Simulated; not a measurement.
# Nudged elastic band, with input and output: C3H9NSi

- system: C3H9NSi, SMILES C[SiH](C)C=N
- method: RKS PBE0-D4/def2-SVP

It belongs to a series of runs on one base structure; here: band between the two ends. Figures and captions count atoms from 1; the log counts them from 0 in places.

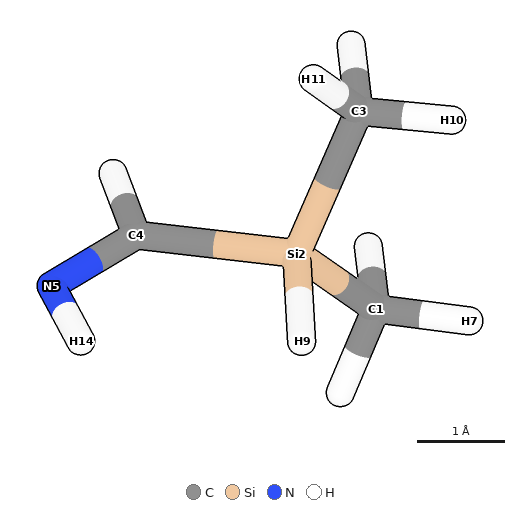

*The input geometry (stick view, seen at a tilt; atoms are numbered from 1 in the order of the input).*

**The input**
```yaml
crystal:
  periodic: [false, false, false]
  atoms:
    - { symbol: C, position_ang: [-1.420404, 1.044354, 0.520031] }
    - { symbol: Si, position_ang: [0.239697, 0.2235, 0.200576] }
    - { symbol: C, position_ang: [0.365287, -1.410759, 1.12005] }
    - { symbol: C, position_ang: [0.463104, -0.070865, -1.665305] }
    - { symbol: "N", position_ang: [1.380717, 0.400686, -2.413275] }
    - { symbol: H, position_ang: [-1.496334, 2.007099, -0.008056] }
    - { symbol: H, position_ang: [-1.567187, 1.232086, 1.59537] }
    - { symbol: H, position_ang: [-2.245411, 0.401115, 0.174749] }
    - { symbol: H, position_ang: [1.361142, 1.13671, 0.602636] }
    - { symbol: H, position_ang: [0.24908, -1.262514, 2.20526] }
    - { symbol: H, position_ang: [1.339106, -1.892481, 0.943642] }
    - { symbol: H, position_ang: [-0.422797, -2.105487, 0.788586] }
    - { symbol: H, position_ang: [-0.277711, -0.722951, -2.174037] }
    - { symbol: H, position_ang: [2.018812, 0.990307, -1.861428] }
basis:
  gaussian: { orbitals: def2-SVP }
hamiltonian:
  xc: pbe0
  dispersion: d4
neb:
  order_check: false
  images: 5
  f_tol: 0.03
  max_iterations: 60
  initial_path: idpp
  final_atoms:
    - { symbol: C, position_ang: [-1.15366058, 1.16434414, 0.3832996] }
    - { symbol: Si, position_ang: [0.44848326, 0.18366792, 0.33519873] }
    - { symbol: C, position_ang: [0.25857186, -1.51182778, 1.12394646] }
    - { symbol: C, position_ang: [0.96928985, -0.02541877, -1.48494481] }
    - { symbol: "N", position_ang: [0.34680879, 0.39538035, -2.51421726] }
    - { symbol: H, position_ang: [-1.03546741, 2.15510787, -0.08309135] }
    - { symbol: H, position_ang: [-1.47640167, 1.32498455, 1.4237659] }
    - { symbol: H, position_ang: [-1.96505506, 0.63120391, -0.13777629] }
    - { symbol: H, position_ang: [1.53460861, 0.93696958, 1.04308598] }
    - { symbol: H, position_ang: [-0.00489055, -1.42462618, 2.18967777] }
    - { symbol: H, position_ang: [1.19594257, -2.08549084, 1.0550358] }
    - { symbol: H, position_ang: [-0.53202962, -2.09106674, 0.62179671] }
    - { symbol: H, position_ang: [1.90713513, -0.58183154, -1.68959392] }
    - { symbol: H, position_ang: [-0.5062342, 0.89940353, -2.23738432] }
```

Machine: 2 threads of INTEL XEON PLATINUM @ 2.10GHz (Emerald Rapids), 24 GiB of memory available, shared host.

Command:
```bash
dft run input.yaml --threads 2 --pin off --max-ram 3072MiB --backend cpu --events-out ev --progress --plain --runs-dir out
```

**Log**
```
Engine: dft, x86_64-unknown-linux-gnu
Functional definition: PBE0
  parameter a = 0.25
  parameter kappa = 0.804
  parameter beta = 0.06672455060314922
  exchange = (1 - a)*pbe_x(kappa = kappa, mu = beta*pi^2/3) + a*exact_x
  correlation = pbe_c(beta = beta)
1322 factors; integrals over basis functions are off by at most 3.8e-4 eV
mean field evaluation 1: about -12600.8076 eV, gradient 6.3e1 eV
mean field evaluation 2: about -12597.8979 eV, gradient 7.0e1 eV
mean field evaluation 4: about -12610.1824 eV, gradient 3.1e0 eV
mean field evaluation 8: about -12610.2248 eV, gradient 1.4e-1 eV
mean field evaluation 16: about -12610.2248 eV, gradient 7.7e-5 eV
mean field -12610.22482671 eV, -463.4172148644 hartree, gradient 7.7e-5 eV, S^2 0.000000; 0 other end points of the search recorded, 0 dependent functions left out
the calculation of the forces begins
reference -12610.22485607 eV, -463.4172159432 hartree; 24, 24 occupied and 95, 95 virtual orbitals, 1322 factors
1322 factors; integrals over basis functions are off by at most 8.5e-4 eV
mean field evaluation 32: about -12610.2268 eV, gradient 1.1e-5 eV
mean field -12610.22678886 eV, -463.4172869719 hartree, gradient 1.1e-5 eV, S^2 0.000000; 0 other end points of the search recorded, 0 dependent functions left out
[... from here on the field's lines of each further geometry are left out, up to the last ...]
NEB iter   1: max|band force component| = 1.248e0 eV/Å  barrier→ = 0.1342 eV  barrier← = 0.1425 eV  Δτ_max = 0.1162 Å  (186 SCF iters)
NEB iter   2: max|band force component| = 7.252e-1 eV/Å  barrier→ = 0.0780 eV  barrier← = 0.0863 eV  Δτ_max = 0.1245 Å  (149 SCF iters)
NEB iter   3: max|band force component| = 5.032e-1 eV/Å  barrier→ = 0.0733 eV  barrier← = 0.0816 eV  Δτ_max = 0.0680 Å  (148 SCF iters)
NEB iter   4: max|band force component| = 2.099e-1 eV/Å  barrier→ = 0.0390 eV  barrier← = 0.0473 eV  CI = image 3  Δτ_max = 0.0104 Å  (154 SCF iters)
NEB iter   5: max|band force component| = 1.114e-1 eV/Å  barrier→ = 0.0383 eV  barrier← = 0.0466 eV  CI = image 3  Δτ_max = 0.0185 Å  (122 SCF iters)
NEB iter   6: max|band force component| = 3.212e-2 eV/Å  barrier→ = 0.0380 eV  barrier← = 0.0463 eV  CI = image 3  Δτ_max = 0.0108 Å  (125 SCF iters)
NEB iter   7: max|band force component| = 3.266e-2 eV/Å  barrier→ = 0.0379 eV  barrier← = 0.0462 eV  CI = image 3  Δτ_max = 0.0054 Å  (118 SCF iters)
the calculation of the forces begins
reference -12610.21444829 eV, -463.4168334645 hartree; 24, 24 occupied and 95, 95 virtual orbitals, 1322 factors
1322 factors; integrals over basis functions are off by at most 4.2e-4 eV
mean field evaluation 416: about -12610.1587 eV, gradient 1.4e-1 eV
mean field -12610.18406001 eV, -463.4157167158 hartree, gradient 9.4e-6 eV, S^2 0.000000; 1 other end points of the search recorded, 0 dependent functions left out
the calculation of the forces begins
reference -12610.18408906 eV, -463.4157177833 hartree; 24, 24 occupied and 95, 95 virtual orbitals, 1322 factors
NEB iter   8: max|band force component| = 2.452e-2 eV/Å  barrier→ = 0.0379 eV  barrier← = 0.0462 eV  CI = image 3  Δτ_max = 0.0000 Å  (252 SCF iters)
```

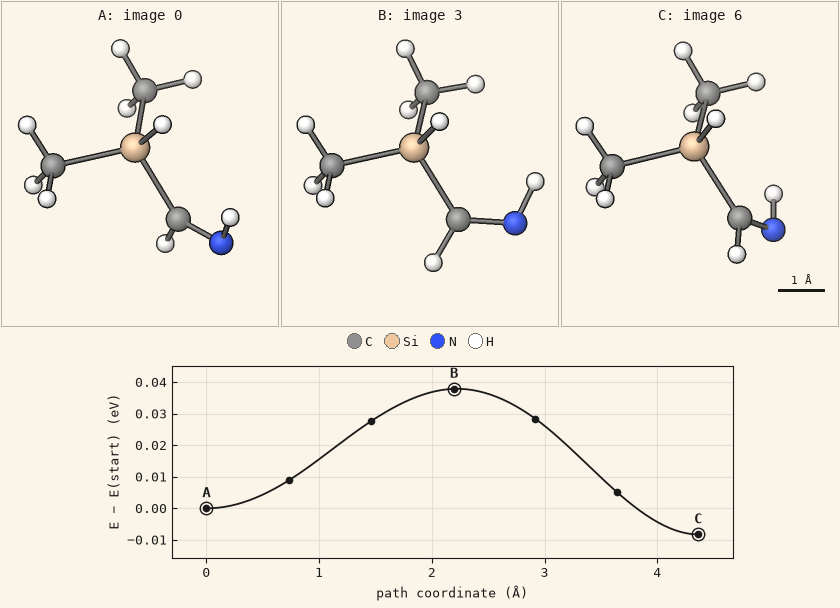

*Images of the last band (counted from 0; ball-and-stick, seen at a tilt) above the energy along the path; the line is a cubic interpolation that uses the forces.*

The highest image is number 3, 0.038 eV above the start and 0.046 eV above the end (the climbing image); the end lies 0.008 eV below the start. The path is 4.36 Å long. The band converged in 8 iterations.

```
Total energy: -12610.42450338 eV, -463.4245528465 hartree
Atom 0 at    -1.080434     1.219304     0.521029 Å, force     0.002661     0.001684    -0.003182 eV/Å
Atom 1 at     0.387113     0.077841     0.238934 Å, force     0.000505     0.000829    -0.004889 eV/Å
Atom 2 at     0.191735    -1.555530     1.142172 Å, force    -0.001761    -0.003022     0.000405 eV/Å
Atom 3 at     0.562458    -0.226297    -1.638486 Å, force    -0.004086    -0.013688     0.024438 eV/Å
Atom 4 at     0.725467     0.665789    -2.533046 Å, force     0.004007     0.003872    -0.021452 eV/Å
Atom 5 at    -0.971914     2.151023    -0.056098 Å, force    -0.001021    -0.001107    -0.001057 eV/Å
Atom 6 at    -1.171357     1.491601     1.584110 Å, force     0.000150    -0.000161     0.001912 eV/Å
Atom 7 at    -2.019190     0.736258     0.207921 Å, force    -0.000944    -0.001671     0.002187 eV/Å
Atom 8 at     1.636213     0.775686     0.689856 Å, force    -0.001107    -0.000978    -0.000792 eV/Å
Atom 9 at     0.108128    -1.401505     2.229158 Å, force    -0.000076     0.001062     0.001049 eV/Å
Atom 10 at     1.055162    -2.214330     0.960524 Å, force    -0.000009     0.000350    -0.000590 eV/Å
Atom 11 at    -0.715027    -2.082672     0.804987 Å, force     0.001311     0.000485    -0.000851 eV/Å
Atom 12 at     0.512014    -1.270227    -2.011021 Å, force    -0.000140     0.004681    -0.001227 eV/Å
Atom 13 at     0.766735     1.603857    -2.111242 Å, force     0.000509     0.007664     0.004049 eV/Å
Dipole moment:    -0.172645    -0.046052     0.479871 e Å
this run last wrote the band of iteration 8 to [file]
```

**The last band as extended XYZ (Å, eV, eV/Å)**
```
14
Properties=species:S:1:pos:R:3:forces:R:3 image=0 energy=-12610.46234
C    -1.4204    1.0444    0.5200   -0.0005   0.0021   0.0011
Si    0.2397    0.2235    0.2006   -0.0029  -0.0021   0.0010
C     0.3653   -1.4108    1.1200    0.0008  -0.0002   0.0020
C     0.4631   -0.0709   -1.6653   -0.0021  -0.0013   0.0006
N     1.3807    0.4007   -2.4133    0.0053   0.0025  -0.0063
H    -1.4963    2.0071   -0.0081   -0.0002   0.0005   0.0005
H    -1.5672    1.2321    1.5954    0.0011   0.0000  -0.0005
H    -2.2454    0.4011    0.1747    0.0001  -0.0012   0.0002
H     1.3611    1.1367    0.6026   -0.0003  -0.0004   0.0007
H     0.2491   -1.2625    2.2053    0.0002   0.0005  -0.0007
H     1.3391   -1.8925    0.9436    0.0005  -0.0002   0.0005
H    -0.4228   -2.1055    0.7886   -0.0011   0.0003  -0.0001
H    -0.2777   -0.7230   -2.1740   -0.0003  -0.0008  -0.0002
H     2.0188    0.9903   -1.8614   -0.0006   0.0004   0.0010
14
Properties=species:S:1:pos:R:3:forces:R:3 image=1 energy=-12610.45347
C    -1.3079    1.0962    0.5276   -0.0012  -0.0006  -0.0015
Si    0.2920    0.1608    0.2112    0.0000  -0.0004  -0.0022
C     0.3118   -1.4740    1.1360   -0.0009   0.0004   0.0006
C     0.4772   -0.1347   -1.6604   -0.0104   0.0028   0.0071
N     1.1729    0.5539   -2.4762    0.0111  -0.0040  -0.0067
H    -1.3135    2.0546   -0.0139   -0.0046  -0.0013   0.0012
H    -1.4356    1.3092    1.6006   -0.0010  -0.0018   0.0015
H    -2.1784    0.5112    0.1913   -0.0022  -0.0026   0.0022
H     1.4597    1.0158    0.6087   -0.0020   0.0022  -0.0019
H     0.2059   -1.3149    2.2206    0.0025   0.0010   0.0000
H     1.2494   -2.0237    0.9624    0.0026   0.0028  -0.0014
H    -0.5234   -2.1134    0.8077    0.0028   0.0003   0.0001
H    -0.0919   -0.9747   -2.1108   -0.0096   0.0060  -0.0022
H     1.6688    1.3043   -1.9760    0.0130  -0.0047   0.0033
14
Properties=species:S:1:pos:R:3:forces:R:3 image=2 energy=-12610.43466
C    -1.1950    1.1548    0.5248   -0.0005   0.0001  -0.0032
Si    0.3409    0.1120    0.2247    0.0023   0.0000  -0.0030
C     0.2550   -1.5224    1.1441   -0.0019  -0.0008   0.0008
C     0.5125   -0.1893   -1.6507   -0.0143  -0.0043   0.0133
N     0.9494    0.6431   -2.5106    0.0138  -0.0007  -0.0099
H    -1.1376    2.1004   -0.0365   -0.0047  -0.0026   0.0000
H    -1.3050    1.3998    1.5929   -0.0009  -0.0022   0.0020
H    -2.1029    0.6231    0.1999   -0.0030  -0.0030   0.0027
H     1.5495    0.8976    0.6409   -0.0022   0.0022  -0.0025
H     0.1597   -1.3628    2.2294    0.0026   0.0016   0.0004
H     1.1563   -2.1296    0.9684    0.0027   0.0022  -0.0008
H    -0.6185   -2.1065    0.8125    0.0034   0.0000   0.0006
H     0.1817   -1.1666   -2.0591   -0.0120   0.0052  -0.0029
H     1.2413    1.5172   -2.0519    0.0148   0.0026   0.0025
14
Properties=species:S:1:pos:R:3:forces:R:3 image=3 energy=-12610.42447
C    -1.0804    1.2193    0.5210    0.0027   0.0017  -0.0032
Si    0.3871    0.0778    0.2389    0.0005   0.0008  -0.0049
C     0.1917   -1.5555    1.1422   -0.0018  -0.0030   0.0004
C     0.5625   -0.2263   -1.6385   -0.0041  -0.0137   0.0244
N     0.7255    0.6658   -2.5330    0.0040   0.0039  -0.0215
H    -0.9719    2.1510   -0.0561   -0.0010  -0.0011  -0.0011
H    -1.1714    1.4916    1.5841    0.0001  -0.0002   0.0019
H    -2.0192    0.7363    0.2079   -0.0009  -0.0017   0.0022
H     1.6362    0.7757    0.6899   -0.0011  -0.0010  -0.0008
H     0.1081   -1.4015    2.2292   -0.0001   0.0011   0.0010
H     1.0552   -2.2143    0.9605    0.0000   0.0003  -0.0006
H    -0.7150   -2.0827    0.8050    0.0013   0.0005  -0.0009
H     0.5120   -1.2702   -2.0110   -0.0001   0.0047  -0.0012
H     0.7667    1.6039   -2.1112    0.0005   0.0077   0.0040
14
Properties=species:S:1:pos:R:3:forces:R:3 image=4 energy=-12610.43396
C    -0.9681    1.2849    0.5225    0.0045   0.0021  -0.0033
Si    0.4315    0.0595    0.2498    0.0059   0.0026  -0.0024
C     0.1295   -1.5698    1.1315   -0.0022  -0.0031  -0.0009
C     0.6179   -0.2451   -1.6260   -0.0033  -0.0065   0.0158
N     0.5040    0.6198   -2.5544   -0.0013   0.0014  -0.0102
H    -0.8024    2.2217   -0.0326    0.0024  -0.0003  -0.0024
H    -1.0586    1.5452    1.5885    0.0029   0.0007   0.0016
H    -1.9283    0.8595    0.1908    0.0019   0.0025  -0.0004
H     1.7168    0.6618    0.7357    0.0012  -0.0036   0.0042
H     0.0565   -1.4237    2.2204   -0.0031  -0.0004  -0.0003
H     0.9538   -2.2752    0.9423   -0.0030  -0.0015  -0.0005
H    -0.8057   -2.0392    0.7878   -0.0020   0.0009  -0.0020
H     0.8537   -1.2754   -1.9635    0.0165   0.0019   0.0006
H     0.2864    1.5466   -2.1641   -0.0205   0.0034   0.0002
14
Properties=species:S:1:pos:R:3:forces:R:3 image=5 energy=-12610.45715
C    -0.8574    1.3488    0.5198    0.0040   0.0023  -0.0013
Si    0.4768    0.0511    0.2588    0.0045   0.0019  -0.0029
C     0.0707   -1.5681    1.1196   -0.0008  -0.0019  -0.0012
C     0.6701   -0.2490   -1.6142    0.0011  -0.0035   0.0092
N     0.2859    0.5147   -2.5589   -0.0057  -0.0017  -0.0068
H    -0.6206    2.2917    0.0020    0.0050   0.0013   0.0007
H    -0.9666    1.5823    1.5903    0.0014   0.0004   0.0006
H    -1.8312    0.9897    0.1504    0.0033   0.0032  -0.0020
H     1.7895    0.5635    0.7732    0.0013  -0.0034   0.0040
H     0.0016   -1.4287    2.2097   -0.0036  -0.0006  -0.0013
H     0.8530   -2.3190    0.9270   -0.0037  -0.0012  -0.0009
H    -0.8885   -1.9774    0.7658   -0.0026   0.0018  -0.0028
H     1.1717   -1.1854   -1.9348    0.0183   0.0063   0.0028
H    -0.1678    1.3566   -2.1799   -0.0223  -0.0049   0.0019
14
Properties=species:S:1:pos:R:3:forces:R:3 image=6 energy=-12610.47063
C    -0.9468    1.2894    0.5236    0.0008   0.0006   0.0004
Si    0.5156    0.1424    0.2467   -0.0007  -0.0007  -0.0001
C     0.2935   -1.5041    1.1257   -0.0001   0.0000   0.0016
C     0.6916   -0.1639   -1.6250   -0.0023   0.0046   0.0031
N    -0.0528    0.2967   -2.5511    0.0049  -0.0056  -0.0057
H    -0.8109    2.2507    0.0033   -0.0001  -0.0002   0.0005
H    -1.0678    1.5081    1.5960   -0.0001  -0.0007  -0.0006
H    -1.8855    0.8339    0.1693   -0.0001   0.0002  -0.0003
H     1.7779    0.7918    0.7295    0.0006  -0.0001  -0.0007
H     0.2275   -1.3642    2.2160   -0.0002   0.0003  -0.0011
H     1.1421   -2.1761    0.9235    0.0000   0.0000   0.0002
H    -0.6262   -2.0072    0.7885   -0.0001  -0.0003  -0.0003
H     1.5190   -0.8219   -1.9616   -0.0016   0.0011  -0.0015
H    -0.7901    0.8953   -2.1555   -0.0010   0.0009   0.0045
```

**Results in brief**

```json
{"quantity": "outcome", "value": "converged"}
{"quantity": "highest image above the start", "value": "0.038 eV"}
{"quantity": "highest image above the end", "value": "0.046 eV"}
{"quantity": "wall time", "value": "1.7 min (CPU time 3.3 min)"}
{"quantity": "peak memory", "value": "0.3 GiB"}
```

**Remarks**

Whether the highest image is a saddle point, and of what order, was not checked.
